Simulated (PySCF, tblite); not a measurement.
**C₇H₁₆P₂: geometry, infrared bands and NMR shifts**

What infrared bands and NMR shifts should C₇H₁₆P₂ (`C=C(C)P(C)CPCC`) show?

Programs: tblite 0.8.0 and PySCF 2.14.0, with density-fitted response routines of our own. Each step states its level of theory. These are calculated values for one molecule in the gas phase, unless marked as measured. Atoms are numbered from 0 throughout.

### 1 The starting structure

25 atoms, charge 0, multiplicity 1; geometry from: force field or distance geometry start.

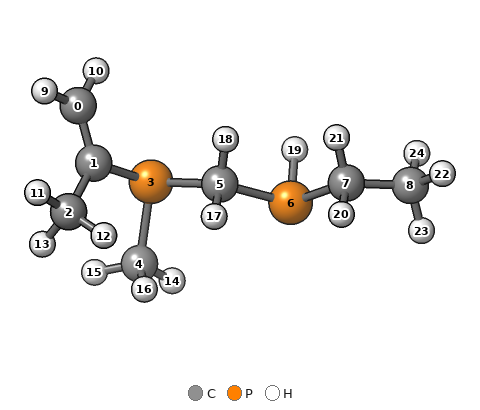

The starting geometry (carbon grey, phosphorus orange, hydrogen white), atoms numbered.

### 2 Optimising the geometry with GFN2-xTB

Job settings and geometry (Å):

```
{"job": {"kind": "relax", "xc": "GFN2-xTB", "basis": "xTB"}, "charge": 0, "multiplicity": 1}
C     -2.958400     1.216200    -1.470300
C     -2.576100     0.287300    -0.603900
C     -3.241500     0.080400     0.730700
P     -1.116100    -0.756700    -1.103000
C     -1.295000    -2.243300    -0.014300
C      0.233600     0.130700    -0.185900
P      1.932600    -0.611300    -0.386400
C      2.947700     0.760900     0.337300
C      4.433400     0.519100     0.130600
H     -3.812200     1.870100    -1.250200
H     -2.481000     1.361200    -2.430500
H     -4.044200     0.822100     0.894500
H     -2.541600     0.183900     1.561300
H     -3.712600    -0.905800     0.777800
H     -0.461600    -2.921200    -0.179000
H     -2.216100    -2.780600    -0.254500
H     -1.316900    -1.985000     1.045300
H      0.001100     0.175800     0.884700
H      0.271700     1.161600    -0.556600
H      2.115300    -0.300400    -1.744700
H      2.725300     0.841600     1.408700
H      2.656600     1.708900    -0.130300
H      5.008100     1.354200     0.578900
H      4.752000    -0.413300     0.607600
H      4.684900     0.467800    -0.931000
```

On the command line:

```sh
$ OMP_NUM_THREADS=1 python probes_run.py task.json out
```

This one command runs all jobs of the session in turn.

What it wrote:

```text
step      E/eV     max force
  0    -765.51059    0.819
  1    -765.54704    0.460
  2    -765.56188    0.324
  3    -765.57055    0.214
  4    -765.57678    0.182
  5    -765.58195    0.143
  6    -765.58563    0.127
  7    -765.58896    0.122
  8    -765.59211    0.125
  9    -765.59490    0.139
 10    -765.59725    0.109
 11    -765.59942    0.126
 12    -765.60165    0.124
 13    -765.60391    0.127
 14    -765.60593    0.121
 15    -765.60749    0.082
 16    -765.60867    0.069
 17    -765.60977    0.097
 18    -765.61098    0.093
 19    -765.61210    0.063
 20    -765.61288    0.053
 21    -765.61342    0.052
 22    -765.61395    0.059
 23    -765.61453    0.063
 24    -765.61508    0.062
 25    -765.61551    0.056
 26    -765.61591    0.047
 27    -765.61640    0.062
 28    -765.61690    0.049
 29    -765.61726    0.032
 30    -765.61747    0.031
 31    -765.61763    0.040
 32    -765.61784    0.045
 33    -765.61806    0.038
 34    -765.61827    0.029
 35    -765.61845    0.028
 36    -765.61864    0.035
 37    -765.61888    0.036
 38    -765.61912    0.042
 39    -765.61931    0.030
 40    -765.61944    0.023
 41    -765.61954    0.021
 42    -765.61964    0.026
 43    -765.61977    0.031
 44    -765.61993    0.026
 45    -765.62006    0.025
 46    -765.62016    0.019
 47    -765.62024    0.025
 48    -765.62033    0.022
 49    -765.62043    0.029
 50    -765.62053    0.023
 51    -765.62061    0.021
 52    -765.62069    0.023
 53    -765.62080    0.030
 54    -765.62094    0.037
 55    -765.62107    0.029
 56    -765.62120    0.028
 57    -765.62133    0.026
 58    -765.62149    0.040
 59    -765.62165    0.043
 60    -765.62177    0.026
 61    -765.62185    0.019
 62    -765.62192    0.024
 63    -765.62200    0.025
 64    -765.62207    0.020
 65    -765.62212    0.013
 66    -765.62216    0.019
 67    -765.62222    0.022
 68    -765.62228    0.024
 69    -765.62233    0.016
 70    -765.62238    0.015
 71    -765.62244    0.021
 72    -765.62250    0.022
 73    -765.62256    0.020
 74    -765.62261    0.016
 75    -765.62266    0.015
 76    -765.62271    0.015
 77    -765.62275    0.014
 78    -765.62278    0.012
 79    -765.62280    0.010
```

Along the way: (not every step is listed)

| step | energy from step 0 (eV) | largest force (eV/Å) |
| --- | --- | --- |
| 0 | 0.0000 | 0.8191 |
| 1 | -0.0365 | 0.4598 |
| 2 | -0.0513 | 0.3242 |
| 3 | -0.0600 | 0.2143 |
| 4 | -0.0662 | 0.1818 |
| 5 | -0.0714 | 0.1431 |
| 6 | -0.0750 | 0.1274 |
| 7 | -0.0784 | 0.1225 |
| 8 | -0.0815 | 0.1255 |
| 14 | -0.0953 | 0.1209 |
| 20 | -0.1023 | 0.0526 |
| 26 | -0.1053 | 0.0470 |
| 32 | -0.1073 | 0.0452 |
| 38 | -0.1085 | 0.0420 |
| 44 | -0.1093 | 0.0262 |
| 50 | -0.1099 | 0.0232 |
| 56 | -0.1106 | 0.0281 |
| 62 | -0.1113 | 0.0238 |
| 68 | -0.1117 | 0.0241 |
| 74 | -0.1120 | 0.0162 |
| 75 | -0.1121 | 0.0149 |
| 76 | -0.1121 | 0.0148 |
| 77 | -0.1122 | 0.0143 |
| 78 | -0.1122 | 0.0117 |
| 79 | -0.1122 | 0.0099 |

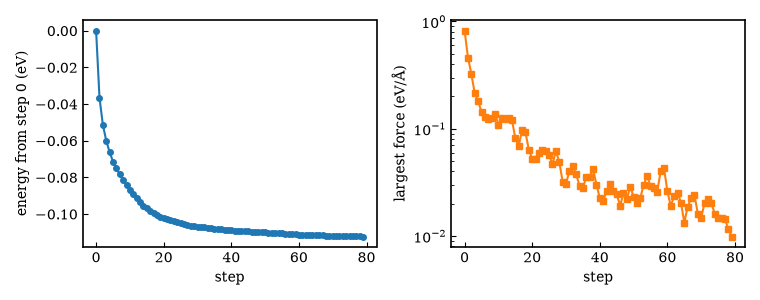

Energy and force, step by step.

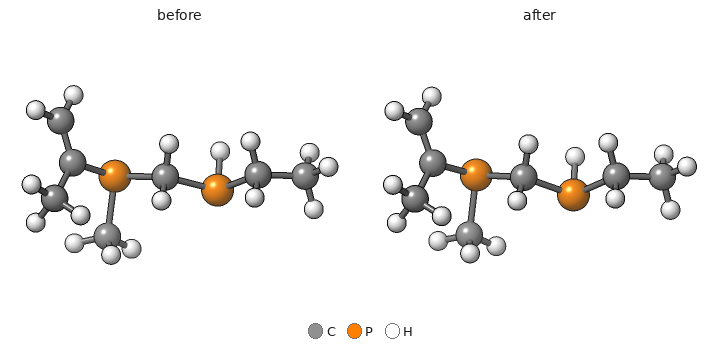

The geometry before (left) and after (right).

Close pairs (by a distance rule), those that changed most:

| bond | before (Å) | after (Å) | change (Å) |
| --- | --- | --- | --- |
| C8–H22 | 1.108 | 1.089 | -0.020 |
| C1–P3 | 1.863 | 1.844 | -0.019 |
| C0–H9 | 1.098 | 1.079 | -0.018 |
| C2–H11 | 1.105 | 1.088 | -0.017 |
| P6–C7 | 1.854 | 1.864 | +0.011 |
| C1–C2 | 1.506 | 1.496 | -0.009 |
| P3–C5 | 1.857 | 1.867 | +0.009 |
| C5–P6 | 1.865 | 1.857 | -0.007 |

The next job starts from the end point, and lists it.

### 3 Vibrational analysis with GFN2-xTB

Job settings and geometry (Å):

```
{"job": {"kind": "ir", "xc": "GFN2-xTB", "basis": "xTB"}, "charge": 0, "multiplicity": 1}
C     -2.976029     1.181930    -1.489411
C     -2.538427     0.283550    -0.616534
C     -3.194894     0.065815     0.710464
P     -1.054795    -0.691564    -1.114464
C     -1.211169    -2.188115    -0.044897
C      0.187182     0.241836    -0.079885
P      1.820397    -0.631033    -0.223769
C      2.918900     0.755546     0.365165
C      4.385223     0.459660     0.078896
H     -3.819403     1.823942    -1.285952
H     -2.501178     1.303895    -2.449182
H     -3.971152     0.811157     0.872866
H     -2.471530     0.136618     1.522196
H     -3.650561    -0.923008     0.749587
H     -0.305834    -2.780136    -0.174968
H     -2.063118    -2.777846    -0.380305
H     -1.322495    -1.934952     1.007797
H     -0.119065     0.273005     0.970717
H      0.260184     1.264496    -0.461851
H      1.979196    -0.355872    -1.589149
H      2.764490     0.859544     1.444241
H      2.616416     1.692556    -0.112375
H      5.016241     1.264699     0.451157
H      4.689674    -0.468091     0.558853
H      4.550811     0.356512    -0.992007
```

What it wrote:

```text
mode    cm-1     km/mol
  1      29.6      1.63
  2      36.9      0.83
  3      48.5      0.92
  4      69.6      0.35
  5      88.4      1.32
  6     147.3      0.26
  7     176.4      0.36
  8     187.1      0.04
  9     195.8      0.05
 10     210.9      0.22
 11     239.7      0.34
 12     274.4      0.15
 13     297.8      0.38
 14     344.5      0.58
 15     374.5      1.78
 16     431.0      4.73
 17     627.8      2.91
 18     674.6      5.15
 19     676.2      0.97
 20     690.4     11.77
 21     707.4      6.96
 22     724.5     14.09
 23     746.4     64.95
 24     757.1     47.82
 25     842.9      2.30
 26     853.9      9.65
 27     871.4     25.26
 28     900.2     25.86
 29     912.8     53.55
 30     947.3      5.90
 31    1000.2     21.36
 32    1009.8      1.23
 33    1027.0      8.07
 34    1031.5      0.18
 35    1054.8      3.60
 36    1073.0      7.61
 37    1109.8      0.43
 38    1198.1      9.60
 39    1225.9      0.88
 40    1258.4      6.27
 41    1314.4      1.01
 42    1389.4      3.61
 43    1394.1      1.37
 44    1409.2      2.85
 45    1410.8      2.01
 46    1436.5      3.17
 47    1448.2      3.80
 48    1450.1      1.36
 49    1480.4      5.94
 50    1485.6      2.99
 51    1495.7      3.95
 52    1499.8      1.73
 53    1679.4      5.49
 54    2245.2    156.45
 55    2908.9      9.06
 56    2920.4      1.83
 57    2926.7     32.43
 58    2938.6     17.34
 59    2994.7      5.63
 60    2998.9     18.98
 61    3002.9     16.73
 62    3006.8     18.76
 63    3011.0     18.64
 64    3018.5     47.83
 65    3023.2     31.54
 66    3024.6     34.56
 67    3033.6     16.38
 68    3076.2     37.87
 69    3107.8     37.79
```

Which atoms move in the most intense modes:

| cm⁻¹ | km/mol | atoms |
| --- | --- | --- |
| 746 | 65.0 | C5 43 %, P3 16 %, C4 12 %, P6 11 % |
| 757 | 47.8 | C5 26 %, P3 18 %, C4 15 %, P6 11 % |
| 913 | 53.5 | H19 27 %, H16 16 %, C5 12 %, H15 12 % |
| 2245 | 156.4 | H19 97 % |
| 3018 | 47.8 | H22 79 %, H24 12 % |
| 3025 | 34.6 | H11 87 % |
| 3076 | 37.9 | H9 77 %, H10 17 % |
| 3108 | 37.8 | H10 75 %, H9 15 % |

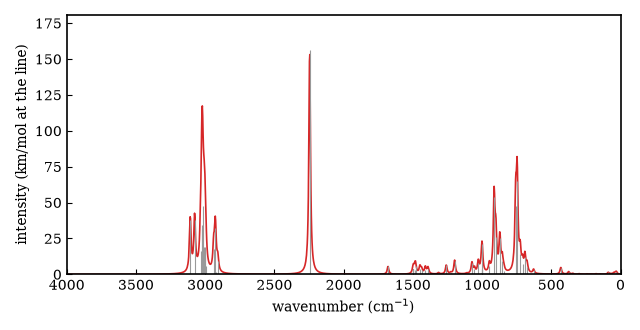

The infrared spectrum from these modes, unscaled. Lines are broadened to a width of 14 cm⁻¹ (Lorentzian).

### 4 Shielding tensors: PBE0/pcSseg-1

The job, as its differences from that of step 3:

```diff
@@ -1,2 +1,2 @@
-{"job": {"kind": "ir", "xc": "GFN2-xTB", "basis": "xTB"}, "charge": 0, "multiplicity": 1}
+{"job": {"kind": "nmr", "xc": "PBE0", "basis": "pcSseg-1"}, "charge": 0, "multiplicity": 1}
 C     -2.976029     1.181930    -1.489411
```

With the program's defaults for keys left out, this is: GIAO PBE0/pcSseg-1 NMR shielding, non-relativistic, gas phase.

What it wrote:

```text
coarse grid: 20776 points
cycle   1  E = -958.2659727692  dE =  6.958e-01  |g| = 5.051e-01  |ddm| = 4.463e+00
cycle   2  E = -958.2572553324  dE =  8.717e-03  |g| = 5.416e-01  |ddm| = 9.292e-01
cycle   3  E = -958.3331850142  dE = -7.593e-02  |g| = 4.825e-02  |ddm| = 5.021e-01
cycle   4  E = -958.3336704612  dE = -4.854e-04  |g| = 2.719e-02  |ddm| = 1.074e-01
cycle   5  E = -958.3338501253  dE = -1.797e-04  |g| = 8.177e-03  |ddm| = 3.271e-02
cycle   6  E = -958.3338652993  dE = -1.517e-05  |g| = 3.092e-03  |ddm| = 1.042e-02
cycle   7  E = -958.3338676483  dE = -2.349e-06  |g| = 6.304e-04  |ddm| = 3.593e-03
final grid: 188264 points
cycle   8  E = -958.3909314986  dE = -6.035e-05  |g| = 1.117e-02  |ddm| = 4.537e-02
cycle   9  E = -958.3909176179  dE =  1.388e-05  |g| = 1.342e-02  |ddm| = 2.162e-02
cycle  10  E = -958.3909632261  dE = -4.561e-05  |g| = 1.392e-03  |ddm| = 1.304e-02
cycle  11  E = -958.3909637060  dE = -4.799e-07  |g| = 3.752e-04  |ddm| = 1.739e-03
cycle  12  E = -958.3909637378  dE = -3.184e-08  |g| = 1.248e-04  |ddm| = 4.164e-04
cycle  13  E = -958.3909637421  dE = -4.253e-09  |g| = 3.013e-05  |ddm| = 1.898e-04
cycle  14  E = -958.3909637423  dE = -2.228e-10  |g| = 7.134e-06  |ddm| = 3.975e-05
converged SCF energy = -958.3909637423

GIAO shielding tensors (ppm)
atom      isotropic    diamagn.    paramagn.     s11        s22        s33       span
  0 C       54.321     251.640    -197.319    -55.849     77.983    140.828    196.677
  1 C       28.676     266.424    -237.748    -91.543     15.411    162.160    253.703
  2 C      165.550     245.969     -80.419    155.388    159.168    182.094     26.706
  3 P      366.808     969.923    -603.115    320.720    366.312    413.391     92.671
  4 C      171.995     255.203     -83.208    163.171    168.994    183.820     20.649
  5 C      154.213     260.937    -106.724    126.502    160.262    175.875     49.373
  6 P      412.432     969.861    -557.428    358.521    434.593    444.182     85.661
  7 C      160.985     255.634     -94.649    142.745    164.308    175.901     33.156
  8 C      172.411     243.431     -71.020    163.181    165.140    188.911     25.730
  9 H       25.857      30.272      -4.415     22.488     24.770     30.313      7.825
 10 H       25.905      32.656      -6.751     22.145     24.124     31.447      9.302
 11 H       29.732      29.228       0.504     25.609     27.900     35.687     10.078
 12 H       29.558      31.851      -2.292     24.621     30.769     33.284      8.663
 13 H       29.771      28.631       1.141     24.857     29.323     35.134     10.276
 14 H       30.069      31.862      -1.792     24.565     29.346     36.297     11.732
 15 H       30.664      30.814      -0.150     26.527     27.247     38.217     11.689
 16 H       30.666      33.669      -3.004     27.509     29.077     35.412      7.903
 17 H       30.035      37.155      -7.120     25.061     31.467     33.578      8.517
 18 H       29.983      37.600      -7.617     24.473     30.908     34.568     10.094
 19 H       28.546      33.679      -5.133     23.314     29.400     32.924      9.609
 20 H       30.169      34.047      -3.878     24.827     30.397     35.284     10.457
 21 H       29.753      34.684      -4.931     24.533     30.316     34.409      9.876
 22 H       30.197      25.432       4.765     25.047     27.256     38.287     13.240
 23 H       30.501      27.659       2.843     25.920     28.952     36.632     10.712
 24 H       30.724      27.921       2.803     25.949     29.505     36.720     10.771
```

It took 64 s on 1 thread of Arm Neoverse V1, shared host; peak memory 1.1 GiB.

Shifts follow as δ = σ(reference) − σ, with reference shieldings (ppm) from runs at the same level and on the same kind of geometry: ¹H TMS 31.72, ¹³C TMS 186.9, ³¹P H3PO4 318.4. The references are single molecules in the gas phase, so shifts against H2O, NH3, PH3, H3PO4 or CFCl3 are not on the usual liquid scales and can be off by tens of ppm. Atoms listed in one row are averaged.

| atoms | environment | σ (ppm) | δ (ppm) | δ scaled to CDCl3 |
| --- | --- | --- | --- | --- |
| C1 | fully substituted alkene carbon | 28.7 | 158.2 | 152.5 |
| C0 | terminal =CH2 carbon | 54.3 | 132.6 | 127.5 |
| C5 | sp3 CH2 bonded to 2 P | 154.2 | 32.7 | 30.0 |
| C7 | sp3 CH2 bonded to P | 161.0 | 25.9 | 23.4 |
| C2 | allylic methyl carbon | 165.6 | 21.4 | 18.9 |
| C4 | methyl carbon bonded to P | 172.0 | 14.9 | 12.7 |
| C8 | methyl carbon | 172.4 | 14.5 | 12.3 |
| H9 | hydrogen on a terminal =CH2 carbon | 25.86 | 5.86 | 5.63 |
| H10 | hydrogen on a terminal =CH2 carbon | 25.91 | 5.81 | 5.58 |
| H19 | hydrogen on a phosphorus bonded to 2 C | 28.55 | 3.17 | – |
| H11, H12, H13 | hydrogen on an allylic methyl carbon | 29.69 | 2.03 | 2.02 |
| H20, H21 | hydrogen on an sp3 CH2 bonded to P | 29.96 | 1.76 | 1.76 |
| H17, H18 | hydrogen on an sp3 CH2 bonded to 2 P | 30.01 | 1.71 | 1.72 |
| H14, H15, H16 | hydrogen on a methyl carbon bonded to P | 30.47 | 1.25 | 1.28 |
| H22, H23, H24 | hydrogen on a methyl carbon | 30.47 | 1.24 | 1.28 |
| P3 | phosphorus bonded to 3 C | 366.8 | -48.4 | – |
| P6 | phosphorus bonded to 2 C, H | 412.4 | -94.1 | – |

The scaled column applies a straight-line fit of computed shieldings to shifts measured in CDCl3 (root-mean-square error 0.16 ppm for H, 1.9 ppm for C).

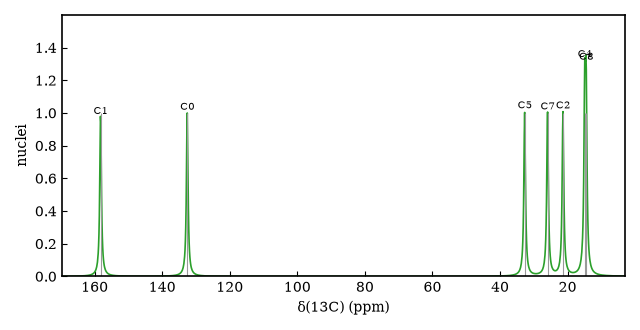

¹³C lines at the computed shifts, without couplings. Lines are broadened to a width of 0.57 ppm (Lorentzian).

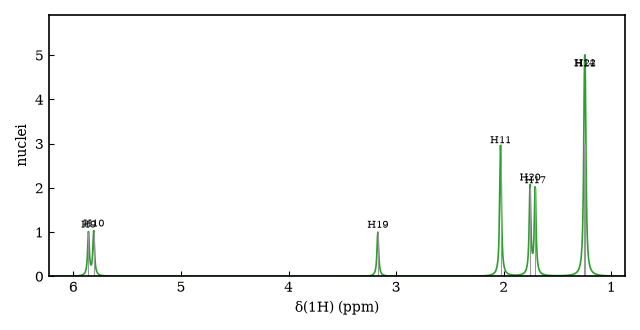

¹H lines at the computed shifts, without couplings. Lines are broadened to a width of 0.02 ppm (Lorentzian).

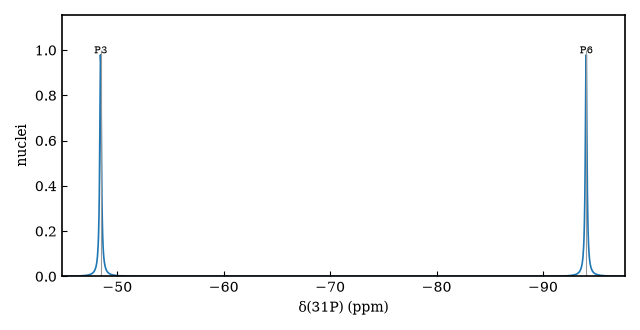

³¹P lines at the computed shifts, without couplings. Lines are broadened to a width of 0.18 ppm (Lorentzian).

The run also stored atomic charges by several schemes (e):

| atoms | Mulliken | IAO | Hirshfeld | ESP fit |
| --- | --- | --- | --- | --- |
| C0 | -0.05 | -0.32 | -0.11 | -0.55 |
| C1 | -0.60 | -0.16 | -0.04 | 0.40 |
| C2 | -0.16 | -0.42 | -0.12 | -0.69 |
| P3 | 0.38 | 0.50 | 0.15 | -0.26 |
| C4 | -0.48 | -0.61 | -0.17 | -0.14 |
| C5 | -0.64 | -0.61 | -0.16 | -0.19 |
| P6 | 0.24 | 0.32 | 0.11 | -0.24 |
| C7 | -0.50 | -0.42 | -0.11 | 0.09 |
| C8 | -0.27 | -0.42 | -0.12 | -0.22 |

ESP fit charges:

C0 -0.55; C1 0.40; C2 -0.69; P3 -0.26; C4 -0.14; C5 -0.19; P6 -0.24; C7 0.09; C8 -0.22; H9 0.20; H10 0.19; H11 0.18; H12 0.18; H13 0.20; H14 0.07; H15 0.11; H16 0.06; H17 0.15; H18 0.12; H19 0.12; H20 0.04; H21 0.01; H22 0.05; H23 0.07; H24 0.07

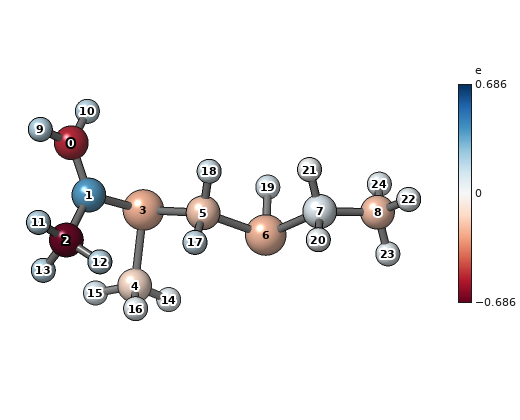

ESP fit charges, as colours on the atoms.

Mayer bond orders: C0–C1 1.97, C1–C2 1.02, C1–P3 0.94, P3–C4 1.00, P3–C5 0.93, C5–P6 0.95, P6–C7 0.97, C7–C8 1.05.

### 5 Summary of results

```
                                                              quantity                                               value
                             strongest single infrared mode (GFN2-xTB)                               2245 cm⁻¹, 156 km/mol
                                          zero-point energy (GFN2-xTB)                                      130.4 kcal/mol
                                ¹³C shifts against TMS (PBE0/pcSseg-1)      158.2, 132.6, 32.7, 25.9, 21.4, 14.9, 14.5 ppm
¹H shifts against TMS (PBE0/pcSseg-1, means over atoms taken as alike)  5.86, 5.81, 3.17, 2.03, 1.76, 1.71, 1.25, 1.24 ppm
                              ³¹P shifts against H3PO4 (PBE0/pcSseg-1)                                    -48.4, -94.1 ppm
```

**Reading.** Relaxing lowered the energy by 0.112 eV in 79 steps; the close pair that moved most is C8–H22, from 1.108 to 1.089 Å. All 69 modes are real, so the xTB geometry is a minimum. The strongest single mode, at 2245 cm⁻¹, moves mainly H19. Unscaled tight-binding wavenumbers are off by several per cent, some by more. Its intensities can rank the bands wrongly. The most deshielded carbon is C1 (fully substituted alkene carbon), at 158.2 ppm: as expected for a trigonal carbon in a double bond. At PBE0/pcSseg-1: Shielding is most anisotropic at C1 (span 254 ppm, paramagnetic term -238 ppm).
